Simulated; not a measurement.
A series of calculations on HfNH$_{4}$SCl$_{2}$F

## 1. Relaxation

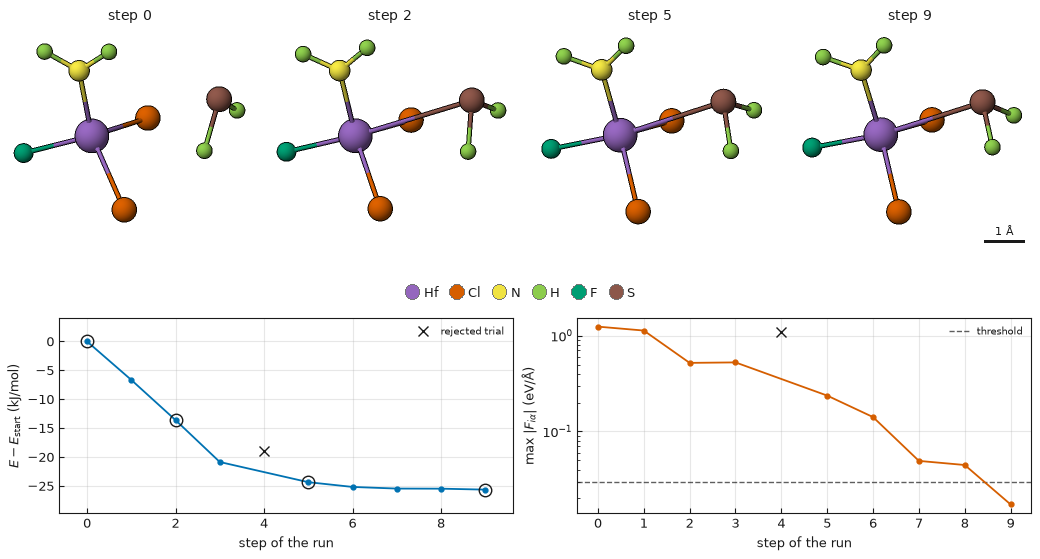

Frames of a relaxation of HfNH$_{4}$SCl$_{2}$F, marked on the history of the run. A ball-and-stick model, seen at a tilt.

The run was meant to prepare an end point of a later path (reaction) calculation, from a guessed geometry; whether the relaxed structure still is that end point isn't judged here.

The calculation used an electronic-structure code, RKS PBE0-D4/def2-SVP. Set-up: no spin polarisation; force threshold 0.03 eV/Å; at most 50 steps.

Question: Describe the path.

Answer: The atom that moves furthest after the best rigid fit is the S atom (0.53 Å). Largest moves by element: S 0.53 Å, H 0.26 Å, F 0.26 Å, Hf 0.25 Å, Cl 0.15 Å, N 0.11 Å. Some distances before and after: Hf–S 3.743 → 2.981 Å, Cl–Hf 2.482 → 2.387 Å, H–S 1.380 → 1.351 Å, Cl–Hf 2.364 → 2.386 Å. New bonds form, among them: Hf–S (3.74 → 2.98 Å). Among the angles between lasting bonds that change: Hf–N–H 121.4° → 129.9°, Hf–N–H 128.8° → 121.0°, F–Hf–Cl 110.2° → 103.4°. The energy falls by 25.6 kJ/mol in 8 accepted moves (9 points after the start). Largest force component: 1.2 eV/Å at the start, 0.017 eV/Å at the end. The line search rejected the trial step at point 4 of the run, counted from 0. The run took 30 s on 4 threads of Intel(R) Xeon(R) Platinum 8488C (Sapphire Rapids) (shared host), peak memory 0.39 GiB. From step 0 to 2: the S atom moves most (0.23 Å), energy −13.6 kJ/mol. From step 2 to 5: the S atom moves most (0.24 Å), energy −10.7 kJ/mol. From step 5 to 9: H atoms move most (0.14 Å), energy −1.29 kJ/mol.

Limits of the set-up: the start holds two separate molecules, 2.6 Å apart at their closest, whose relative position is a soft coordinate.

## 2. Relaxation

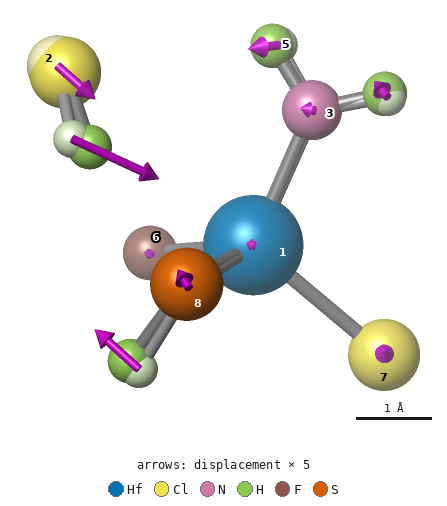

This is a relaxation of HfNH₄SCl₂F. The starting structure is drawn faded, the final one solid; purple arrows show the displacements, 5 times their true length. The two geometries are superimposed by the best rigid fit.

The picture is a ball-and-stick view, seen at a tilt.

The run was meant to prepare an end point of a later path (reaction) calculation, from a guessed geometry; whether the relaxed structure still is that end point isn't judged here.

Method: RKS PBE0-D4/def2-SVP. Settings: no spin polarisation; force threshold 0.03 eV/Å; at most 50 steps.

> Atoms of which element are displaced furthest, and by how much?

Hydrogen: up to 0.27 Å, against 0.14 Å for chlorine.

> What did the optimiser do to the structure, and how much energy did it gain?

After 5 accepted moves (6 points after the start) the energy has fallen by 1.44 kcal/mol. The largest force component goes from 1 to 0.023 eV/Å. The line search rejected the trial step at point 3 of the run, counted from 0. An H atom moves most after the best rigid fit: 0.27 Å. Largest moves by element: H 0.27 Å, Cl 0.14 Å, S 0.07 Å, N 0.05 Å, Hf 0.03 Å, F 0.02 Å. Some distances before and after: H–Hf 3.384 → 3.110 Å, Cl–Hf 3.720 → 3.574 Å, Hf–S 2.531 → 2.481 Å, Cl–H 1.337 → 1.312 Å. The run took 21 s on 4 threads of Intel(R) Xeon(R) Platinum 8488C (Sapphire Rapids), with other jobs on the host, peak memory 0.39 GiB.

Limits of the set-up: the start holds two separate molecules, 2.6 Å apart at their closest, whose relative position is a soft coordinate.

## 3. Path

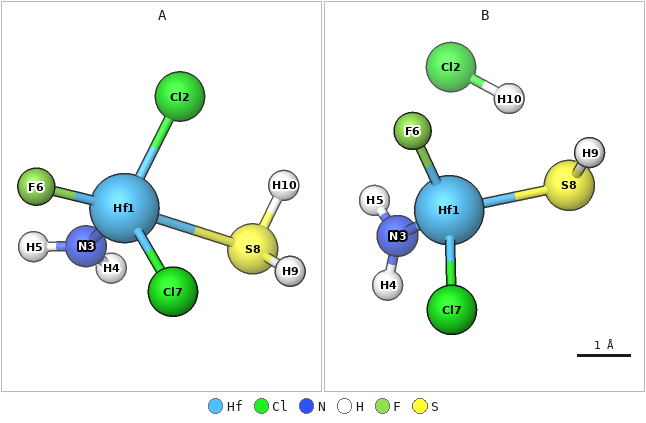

The two relaxed end points of a path for HfNH4SCl2F. The picture is a ball-and-stick view, seen from a free direction.

Method: RKS PBE0-D4/def2-SVP.

Settings: 7 movable images; climbing image; force threshold 0.05 eV/Å; iteration limit 60.

Start:
```xyz
10

Hf    0.0149   -0.0566    0.0436
Cl   -0.2522    0.2542    2.3955
N     1.9019    0.0541   -0.6465
H     2.6586   -0.6207   -0.5854
H     2.2241    0.8693   -1.1662
F    -0.5538    1.6060   -0.6766
Cl   -1.4078   -1.6412   -1.0318
S     1.2371   -2.5983    1.0085
H     0.1444   -3.3765    0.8575
H     1.0324   -2.4101    2.3302
```

End:
```xyz
10

Hf    0.0765   -0.8076   -0.4788
Cl    1.2954    0.2320    2.7155
N     1.8733    0.0373   -0.6760
H     2.5249   -0.0940   -1.4477
H     2.2552    0.7175   -0.0199
F    -1.2521    0.3256    0.2881
Cl   -0.5697   -1.5891   -2.6000
S     0.5061   -2.7498    1.0033
H    -0.8016   -2.9551    1.2926
H     1.0917   -1.0365    2.4518
```

Question: What barrier does the band find between them, and by what path?

Answer: Forward barrier 0.95 eV, backward barrier 0.03 eV, with image 7 at the top; the reaction energy is +0.92 eV. Breaking: Hf1–Cl2 (2.39 → 2.81 at the top → 3.57 Å), S8–H10 (1.35 → 1.84 at the top → 2.32 Å). Forming: Cl2–H10 (2.96 → 1.43 at the top → 1.31 Å). The band converged in 21 iterations. The largest component of the band force went from 6.7 to 0.033 eV/Å. The climbing image converged on the top of the path. Its vibrational analysis gives one imaginary mode (141i cm⁻¹), as a transition state must have.

Energies of the converged images:

```tsv
image	path (Å)	E (eV)
0	0.00	0.000
1	0.73	0.007
2	1.45	0.066
3	2.18	0.112
4	2.91	0.163
5	3.63	0.261
6	4.36	0.546
7	5.09	0.950
8	6.07	0.920
```

The geometry at the top of the path:

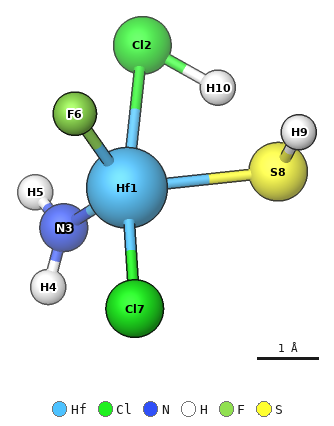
